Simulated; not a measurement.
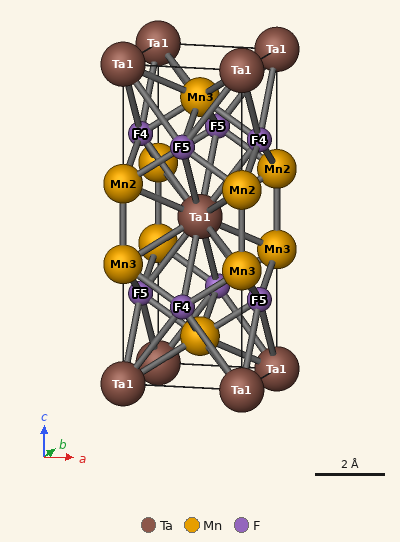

*The structure (ball-and-stick view of the cell 2 times as large as that of the calculation, set on its symmetry axes, seen slightly off an axis; atoms are numbered from 1 in the order of the input). An atom can appear more than once, as a periodic image.*

# Single-point calculation, with input and output: TaMn₂F₂

TaMn₂F₂ (5 atoms in the cell), computed with DFT PBE, scalar-relativistic, plane waves, PAW, spin-polarised.

The structure was built on a prototype by a generator; it need not be a known phase. It belongs to a series of runs on one base structure; here: ThCr2Si2 type (I4/mmm, No. 139). Figures and captions count atoms from 1; the log counts them from 0 in places.

**Output**
```
basis.fft_grid_basis auto: the FFT boxes are laid along the combinations [[1, 0, 1], [0, 1, 1], [0, 0, 1]] of the cell's own vectors, 3.628, 3.628 and 5.407 Å long. The dense box has 25×25×40 points. Along the cell's own vectors, as sized, it would have 40×40×40, 2.56 times as many. Of the 16 symmetry operations that the crystal satisfies within crystal.symmetry.tolerance (time reversal apart; of a slab, those that keep its plane) the dense box along the cell's own vectors carries 16, and the one as laid loses 12 of those. basis.fft_grid_basis: typed keeps the cell's own vectors: state it where this run's energies or levels are differenced outside the engine with another run's, or held beside a run that keeps those vectors.
Engine: dft, aarch64-unknown-linux-gnu
Pseudopotentials: kind: paw
Pseudopotential: Ta, paw, valence charge 13, recommended cutoff 420 eV (normal), Ta.paw
Pseudopotential: Mn, paw, valence charge 15, recommended cutoff 420 eV (normal), Mn.paw
Pseudopotential: F, paw, valence charge 7, recommended cutoff 420 eV (normal), F.paw
Functional definition: PBE
  parameter kappa = 0.804
  parameter beta = 0.06672455060314922
  exchange = pbe_x(kappa = kappa, mu = beta*pi^2/3)
  correlation = pbe_c(beta = beta)
Crystal: 5 atoms, lattice volume = 62.659 Å³
Basis set: ecut = 420 eV, 1203 PW (Γ), FFT grids on a1+a3, a2+a3, a3, exchange–correlation on 50×50×80 points (8 copies of the dense FFT grid, shifted against one another)
Bands: 39, of which v1, the nominal top of the filled ones, is band 29 counted from 1 (28 counted from 0)
Symmetry: 16 space group operations
Space group: I4/mmm (ITA 139), of the structure as read, at distance tolerance 4.0e-5 Å
Magnetic group: BNS 139.531 (UNI 1191), of the structure as read, at distance tolerance 4.0e-5 Å
k-points: 59 of 512
Non-local potential: Ta, projectors of the file, l = 0: 3, l = 1: 2, l = 2: 2, l = 3: 1
Non-local potential: Mn, projectors of the file, l = 0: 3, l = 1: 2, l = 2: 3, l = 3: 1
Non-local potential: F, projectors of the file, l = 0: 2, l = 1: 2, l = 2: 1
PAW form: soft (Blöchl's): semilocal exchange-correlation on the pseudo side does not see the compensation charge
PAW one-centre angular grid: Ta, 590 points (default); XC on 64 Gauss nodes
PAW one-centre angular grid: Mn, 590 points (default); XC on 64 Gauss nodes
PAW one-centre angular grid: F, 110 points (default); XC on 64 Gauss nodes
Initial density: superposition of atomic densities (chi_scale 0.1, normalization cell, long waves kept (reshape's long-wave potential 0.23 eV rms))
Starting moments: Σ|m| = 8 μB on 2 of 5 sites
Initial wavefunctions: pseudopotential atomic-orbital guess
Functional: x = pbe(κ = 0.804, μ = 0.2195149727645171), c = pbe(β = 0.06672455060314922)
SCF iter   1: F=—  HF=-19407.218645 eV  |F-HF|=—  |Δ(HF+E_count)|=         —  Δρ=5.89e-1 (↑3.92e-1 ↓5.89e-1)  dr2=7.33e2  dr2_m=1.79e1  M=2.180 μB ∫|m|=2.375 μB  β_m=0.30  ethr=3.10e-3  ⟨swp⟩=6.5  Hψ=18524  notcnv=0
preconditioner: auto → Kerker (q_TF=auto, 2.686 Å⁻¹)  [metal: Δε(μ)=0.011 eV  Ē_g=8.522 eV  σ=0.100 eV  W_gap=0.06  n_scr=24 (ndim 8)  ℏωp=26.9 eV  f_vac=0.000  D(μ)=6.05/eV (n_scr^D=78)]
spin=Collinear: Kerker preconditioning applied to the charge; magnetization (m = ρ↑ − ρ↓) channel mixes plain (no charge-response kernel on spin).
SCF iter   2: F=—  HF=-19359.238582 eV  |F-HF|=—  |Δ(HF+E_count)|=    4.80e1  Δρ=3.66e-1 (↑3.66e-1 ↓1.55e-1)  dr2=1.73e2  dr2_m=1.02e1  M=3.569 μB ∫|m|=4.330 μB  β_m=0.30  ethr=3.10e-3  ⟨swp⟩=5.0  Hψ=15897  notcnv=0  defer=217
SCF iter   3: F=—  HF=-19348.109056 eV  |F-HF|=—  |Δ(HF+E_count)|=    1.11e1  Δρ=8.95e-2 (↑6.78e-2 ↓8.95e-2)  dr2=1.89e1  dr2_m=8.32e-1  M=5.230 μB ∫|m|=6.860 μB  β_m=0.30  ethr=3.10e-3  ⟨swp⟩=4.0  Hψ=12536  notcnv=0  defer=210
SCF iter   4: F=—  HF=-19346.275082 eV  |F-HF|=—  |Δ(HF+E_count)|=    1.83e0  Δρ=5.19e-2 (↑5.19e-2 ↓5.09e-2)  dr2=9.19e0  dr2_m=6.11e-1  M=5.180 μB ∫|m|=7.269 μB  β_m=0.30  ethr=3.10e-3  ⟨swp⟩=2.1  Hψ=8238  notcnv=0  defer=215
SCF iter   5: F=—  HF=-19344.490268 eV  |F-HF|=—  |Δ(HF+E_count)|=    1.78e0  Δρ=5.28e-2 (↑4.71e-2 ↓5.28e-2)  dr2=7.83e0  dr2_m=2.79e-1  M=5.292 μB ∫|m|=8.190 μB  β_m=0.30  ethr=3.10e-3  ⟨swp⟩=3.3  Hψ=9481  notcnv=0  defer=220
SCF iter   6: F=—  HF=-19343.818427 eV  |F-HF|=—  |Δ(HF+E_count)|=   6.72e-1  Δρ=3.13e-2 (↑2.01e-2 ↓3.13e-2)  dr2=1.36e0  dr2_m=1.63e-1  M=5.108 μB ∫|m|=8.228 μB  β_m=0.30  ethr=3.10e-3  ⟨swp⟩=2.7  Hψ=7737  notcnv=0  defer=213
SCF iter   7: F=—  HF=-19343.649204 eV  |F-HF|=—  |Δ(HF+E_count)|=   1.69e-1  Δρ=2.86e-2 (↑1.86e-2 ↓2.86e-2)  dr2=1.49e0  dr2_m=1.16e-1  M=5.171 μB ∫|m|=8.684 μB  β_m=0.30  ethr=2.38e-3  ⟨swp⟩=3.2  Hψ=8117  notcnv=0  defer=207
Mixer restart at iter 7: flushing history
spin-set hold released at iteration 7 (the charge has settled, or the pull on large starting moments outlasts its swing): the magnetisation degrees of freedom join the quasi-Newton model from the next iteration; the mixer history was flushed
SCF iter   8: F=—  HF=-19343.633701 eV  |F-HF|=—  |Δ(HF+E_count)|=   1.55e-2  Δρ=1.59e-2 (↑1.55e-2 ↓1.59e-2)  dr2=3.06e-1  dr2_m=5.34e-2  M=5.021 μB ∫|m|=8.585 μB  β_m=0.28  ethr=2.38e-3  ⟨swp⟩=2.1  Hψ=6538  notcnv=0  defer=215
SCF iter   9: F=—  HF=-19343.652133 eV  |F-HF|=—  |Δ(HF+E_count)|=   1.84e-2  Δρ=1.25e-2 (↑8.66e-3 ↓1.25e-2)  dr2=1.10e-1  dr2_m=4.57e-2  M=5.015 μB ∫|m|=8.746 μB  β_m=0.23  ethr=5.37e-4  ⟨swp⟩=2.0  Hψ=5796  notcnv=0  defer=214
SCF iter  10: F=—  HF=-19343.696820 eV  |F-HF|=—  |Δ(HF+E_count)|=   4.47e-2  Δρ=8.11e-3 (↑6.16e-3 ↓8.11e-3)  dr2=5.30e-2  dr2_m=1.93e-2  M=5.000 μB ∫|m|=8.867 μB  β_m=0.57  ethr=1.93e-4  ⟨swp⟩=2.0  Hψ=5871  notcnv=0  defer=214
SCF iter  11: F=—  HF=-19343.719336 eV  |F-HF|=—  |Δ(HF+E_count)|=   2.25e-2  Δρ=2.03e-3 (↑7.78e-4 ↓2.03e-3)  dr2=7.17e-3  dr2_m=4.49e-4  M=5.000 μB ∫|m|=9.099 μB  β_m=0.63  ethr=9.30e-5  ⟨swp⟩=2.1  Hψ=7585  notcnv=0  defer=214
SCF iter  12: F=—  HF=-19343.718677 eV  |F-HF|=—  |Δ(HF+E_count)|=   6.59e-4  Δρ=5.01e-4 (↑5.01e-4 ↓3.23e-4)  dr2=4.63e-4  dr2_m=4.52e-5  M=5.000 μB ∫|m|=9.109 μB  β_m=0.81  ethr=1.26e-5  ⟨swp⟩=1.1  Hψ=5553  notcnv=0  defer=213
SCF iter  13: F=—  HF=-19343.718883 eV  |F-HF|=—  |Δ(HF+E_count)|=   2.06e-4  Δρ=4.46e-4 (↑2.28e-4 ↓4.46e-4)  dr2=2.79e-4  dr2_m=1.61e-5  M=5.000 μB ∫|m|=9.091 μB  β_m=0.83  ethr=8.12e-7  ⟨swp⟩=2.0  Hψ=6577  notcnv=0  defer=213
SCF iter  14: F=—  HF=-19343.718885 eV  |F-HF|=—  |Δ(HF+E_count)|=   2.54e-6  Δρ=2.51e-4 (↑1.62e-4 ↓2.51e-4)  dr2=1.35e-4  dr2_m=2.39e-6  M=5.000 μB ∫|m|=9.087 μB  β_m=0.73  ethr=4.90e-7  ⟨swp⟩=2.0  Hψ=5168  notcnv=0  defer=213
SCF iter  15: F=—  HF=-19343.718870 eV  |F-HF|=—  |Δ(HF+E_count)|=   1.55e-5  Δρ=3.82e-5 (↑3.82e-5 ↓3.82e-5)  dr2=4.82e-6  dr2_m=2.66e-7  M=5.000 μB ∫|m|=9.086 μB  β_m=0.86  ethr=2.36e-7  ⟨swp⟩=1.4  Hψ=4679  notcnv=0  defer=213
SCF iter  16: F=—  HF=-19343.718858 eV  |F-HF|=—  |Δ(HF+E_count)|=   1.19e-5  Δρ=2.57e-5 (↑8.73e-6 ↓2.57e-5)  dr2=8.04e-7  dr2_m=6.44e-8  M=5.000 μB ∫|m|=9.087 μB  β_m=0.93  ethr=8.46e-9  ⟨swp⟩=2.1  Hψ=6256  notcnv=0  defer=213
SCF iter  17: F=—  HF=-19343.718858 eV  |F-HF|=—  |Δ(HF+E_count)|=   2.34e-8  Δρ=5.82e-6 (↑5.82e-6 ↓4.84e-6)  dr2=1.26e-7  dr2_m=6.67e-10  M=5.000 μB ∫|m|=9.087 μB  β_m=0.97  ethr=1.41e-9  ⟨swp⟩=1.5  Hψ=4946  notcnv=0  defer=213
iter 18 met the thresholds in force, and the SCF goes on: an eigenvalue changes by 1.07 meV, over its tolerance of 0.50 meV (output.eigenvalues, Limitations)
SCF iter  18: F=-19343.718858 eV  HF=-19343.718858 eV  |F-HF|=8.95e-8  |Δ(HF+E_count)|=  2.47e-10  Δρ=6.37e-6 (↑6.37e-6 ↓4.76e-6)  dr2=9.35e-8  dr2_m=6.53e-10  M=5.000 μB ∫|m|=9.087 μB  β_m=0.85  ethr=1.75e-10  ⟨swp⟩=10.5  Hψ=18041  notcnv=0
SCF iter  19: F=-19343.718858 eV  HF=-19343.718858 eV  |F-HF|=4.69e-10  |Δ(HF+E_count)|=   8.63e-9  Δρ=9.50e-7 (↑3.27e-7 ↓9.50e-7)  dr2=8.49e-10  dr2_m=1.27e-10  M=5.000 μB ∫|m|=9.087 μB  ethr=1.64e-10  ⟨swp⟩=2.2  Hψ=12899  notcnv=0
SCF 1 converged in 19 iterations: F = -19343.718858 eV  dr2 = 8.49e-10
  greatest PAW one-centre occupation: 1.003 electrons in one spin orbital (limit 2), on the Mn atom at site 2 (counted from 0), in its partial waves of l = 1
```

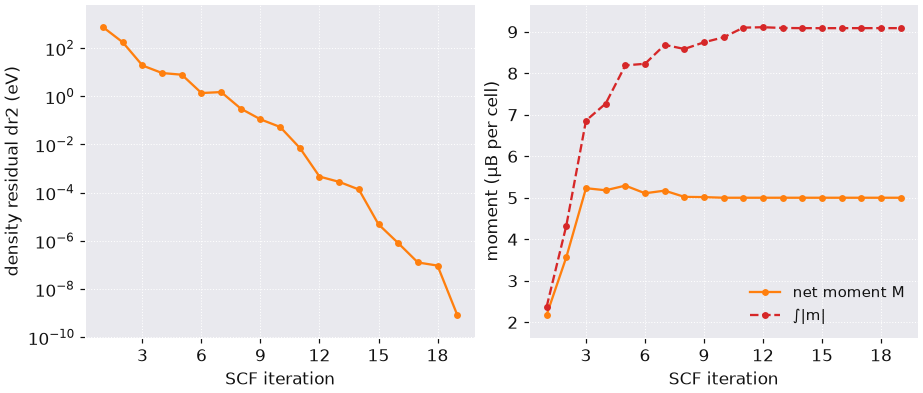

*Convergence of the self-consistent field: density residual dr2 and magnetic moment against the SCF iteration.*

The residual falls almost steadily, with no more than small rises. The net moment goes from 2.2 to 5.0 μB per cell.

```
SCF converged after 19 iterations
an eigenvalue changed by more than its tolerance at an iteration that met the thresholds in force, so the SCF went on 1 time: the last check found none over its tolerance
Magnetization: 5.0000 μB (31.0000 up, 26.0000 down)
Absolute magnetization: 9.0876 μB (∫|ρ↑−ρ↓|, with the PAW one-centre terms)
Spin contamination: 1.5834 ħ² per cell (⟨S²⟩ above its minimum at these occupations)
Per-site moments (μB) at R_I (Å): [(-1.3915578602609897, 1.1682422432307036), (3.1830162837130644, 0.8927990584594278), (3.183016283713065, 0.8927990584594278), (0.023687748394975207, 0.8927990584594278), (0.023687748394975318, 0.8927990584594278)]
Free energy (F): -19343.718858 eV
Harris-Foulkes:  -19343.718858 eV  (|F-HF|=4.69e-10)
Internal energy: -19343.713113 eV  (E = F + TS)
E sigma→0 (E₀):  -19343.715986 eV
Entropy (-TS):   -0.005745 eV (-1.149 meV/atom)
Fermi energy:    14.849882 eV
--- Per-component energies (eV) ---
  E_band       = -617.584049
  E_kinetic    = 1387.957382
  E_local      = -5576.211209  (includes V_loc(G=0)·N_el)
  E_nonlocal   = 660.267896
  E_hartree    = 2231.077340
  E_xc         = -602.309158
  E_vxc        = -695.574109  (∫ρ·V_xc dr)
  E_paw        = -11406.731969  (= ΣΔE_a)
  E_vpaw       = -856.184094  (= ΣTr[D̂ρ^β])
  E_aug_tail   = 0.004302  (compensation charges beyond the density's cutoff)
  E_ewald      = -6037.767697
  E_smearing   = -0.005745  (= −TS)
  E_closure    = 0.000000  (closes the sum)
  Σ components = -19343.718858   (vs F -19343.718858, Δ=0.00e0)
--- Forces (eV/Å), atoms counted from 1 ---
  atom   1  Ta    -0.00000000    -0.00000000    -0.00000000
  atom   2  Mn    -0.00000000    -0.00000000     0.30586237
  atom   3  Mn    -0.00000000    -0.00000000    -0.30586237
  atom   4  F      0.00000000     0.00000000     0.00000000
  atom   5  F      0.00000000    -0.00000000     0.00000000
  max |Σ_I F_I| component: 1.05e-17 eV/Å
--- Stress (GPa, compression-positive) ---
       -3.864166       0.000000       0.000000
        0.000000      -3.864166       0.000000
        0.000000       0.000000      35.214686
  P = ⅓ Tr σ = 9.1621 GPa (91.621 kbar)
--- Band table (eV; the first three rows and the last of 118) ---
  k-point 0 ↑: bands = ["-66.1423", "-66.1053", "-52.9271", "-35.0354", "-34.9031", "-34.9031", "-34.8788", "-34.8788", "-34.7670", "-19.2775", "-19.2647", "-19.2647", "-11.2901", "-10.3476", "6.1669", "6.1669", "6.3831", "7.0853", "8.4962", "8.4962", "9.0990", "11.7466", "11.9853", "12.5766", "12.5766", "12.7520", "12.9225", "12.9464", "13.4381", "13.9092", "13.9092", "15.3460", "15.8429", "17.0610", "17.0610", "18.0045", "20.0900", "21.4483", "21.4483"]
  k-point 1 ↑: bands = ["-66.1421", "-66.1053", "-52.9266", "-35.0345", "-34.9047", "-34.9039", "-34.8802", "-34.8789", "-34.7676", "-19.2761", "-19.2750", "-19.2742", "-11.2156", "-10.4114", "6.0711", "6.4910", "6.4917", "7.1247", "7.7941", "8.5360", "9.7627", "11.6764", "11.9493", "12.2894", "12.5599", "12.7650", "12.7766", "13.1801", "13.3280", "13.8349", "13.9914", "15.6491", "15.9319", "16.9058", "17.0935", "17.3349", "20.6268", "21.3011", "21.5080"]
  k-point 2 ↑: bands = ["-66.1417", "-66.1053", "-52.9254", "-35.0319", "-34.9094", "-34.9058", "-34.8834", "-34.8789", "-34.7690", "-19.3010", "-19.2971", "-19.2699", "-11.0309", "-10.5606", "5.8542", "6.6864", "6.7806", "7.2245", "7.3301", "8.6150", "10.7891", "11.4597", "11.9670", "12.1126", "12.6493", "12.6641", "12.9074", "13.1076", "13.3242", "13.6238", "13.9495", "15.3339", "16.3747", "16.4139", "16.9790", "17.0233", "21.1942", "21.3836", "21.7574"]
  k-point 58 ↓: bands = ["-62.3792", "-62.3413", "-53.5730", "-31.3748", "-31.2101", "-31.2101", "-31.1703", "-31.1703", "-31.1070", "-20.3821", "-20.0924", "-20.0924", "-11.2120", "-10.3130", "5.6202", "6.4185", "6.4185", "7.6636", "8.6847", "8.6847", "10.5020", "12.1930", "13.9285", "13.9791", "14.8170", "14.9842", "14.9842", "15.3349", "15.3349", "15.6370", "16.2934", "16.9497", "17.0377", "17.1898", "17.1898", "17.6260", "18.4024", "22.8269", "22.8269"]
--- Löwdin populations: 5 sites ---
  site symbol       q [e]    m [muB]
     0     Ta     12.8278    -2.2747
     1     Mn     14.3114     3.6118
     2     Mn     14.3114     3.6118
     3      F      7.5810     0.0465
     4      F      7.5810     0.0465
  spilling = 0.006797 (of n_electrons = 57.000000)
```

**File populations.tsv**
```
# site	symbol	l	j	q_up	q_dn
# orbitals = lowdin
# n_electrons = 57.000000
# spilling = 0.006797
0	Ta	0_5S	-	0.988381	0.987627
0	Ta	0_6S	-	0.361923	0.591760
0	Ta	1_5P	-	2.995193	2.991625
0	Ta	2_5D	-	0.931083	2.980237
1	Mn	0_3S	-	0.999349	0.999546
1	Mn	0_4S	-	0.332264	0.301279
1	Mn	1_3P	-	2.996436	2.997580
1	Mn	2_3D	-	4.633550	1.051391
2	Mn	0_3S	-	0.999349	0.999546
2	Mn	0_4S	-	0.332264	0.301279
2	Mn	1_3P	-	2.996436	2.997580
2	Mn	2_3D	-	4.633550	1.051391
3	F	0_2S	-	0.970142	0.966286
3	F	1_2P	-	2.843615	2.800930
4	F	0_2S	-	0.970142	0.966286
4	F	1_2P	-	2.843615	2.800930
```

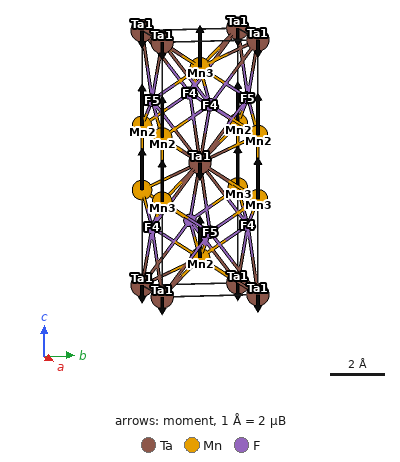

*Magnetic moments of the sites as black arrows (ball-and-stick view of the cell 2 times as large as that of the calculation, set on its symmetry axes, seen slightly off an axis; atoms are numbered from 1 in the order of the input); small moments hardly show. The run is collinear, so the axis drawn is arbitrary.*

Site moments: Mn2, Mn3 (3.18 μB); Ta1 (−1.39 μB). They are counted near the atoms and needn't add up to the moment of the cell.

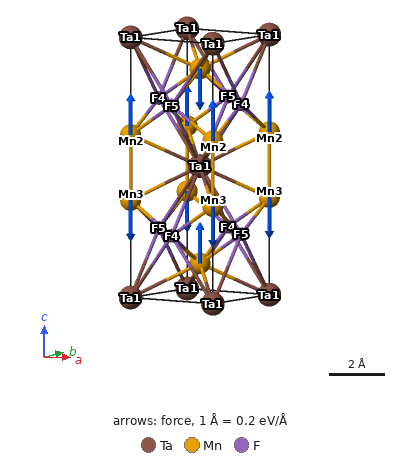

*Forces on the atoms as blue arrows (ball-and-stick view of the cell 2 times as large as that of the calculation, set on its symmetry axes, seen at an oblique angle; atoms are numbered from 1 in the order of the input).*

The largest act on Mn2, Mn3 (0.31 eV/Å). The geometry is not a stationary point of this energy.

This output came from the following input.

**The input**
```yaml
crystal:
  lattice:
    - [-1.814120227, 1.814120227, 4.7598203977]
    - [1.814120227, -1.814120227, 4.7598203977]
    - [1.814120227, 1.814120227, -4.7598203977]
  atoms:
    - { symbol: Ta, position: [0.0, 0.0, 0.0] }
    - { symbol: Mn, position: [0.626, 0.626, 0.0], spin: 4.0 }
    - { symbol: Mn, position: [0.374, 0.374, 0.0], spin: 4.0 }
    - { symbol: F, position: [0.25, 0.75, 0.5] }
    - { symbol: F, position: [0.75, 0.25, 0.5] }
basis:
  ecutwfc: 420
kpoints:
  mp_grid: { grid: [8, 8, 8] }
hamiltonian:
  xc: pbe
scf:
  occupations: { method: gaussian, width: 0.1 }
  lower_state_search: "off"
output:
  forces: true
  stress: true
  eigenvalues: true
  populations: true
magnetization:
  spin_polarized: true
```

Run as:
```bash
dft run input.yaml --threads 1 --pin off --max-ram 2560MiB --backend cpu --events-out ev --progress --plain --runs-dir out
```

**Key numbers**

- outcome: converged
- space group (tolerance 0.01 Å): I4/mmm (139)
- electrons treated: 57
- free energy: −19343.7189 eV
- Fermi energy: 14.850 eV
- gap on the k-point mesh: none (metallic)
- net moment of the cell: 5.00 μB
- integrated absolute moment: 9.09 μB
- pressure: 9.16 GPa
- largest force (length of the vector): 0.306 eV/Å
- hardware: 1 thread of Arm Neoverse V2, 24 GiB of memory available, shared host
- wall time: 28 s
- peak memory: 0.47 GiB

**Notes**

Spin–orbit coupling is left out, which matters for Ta.
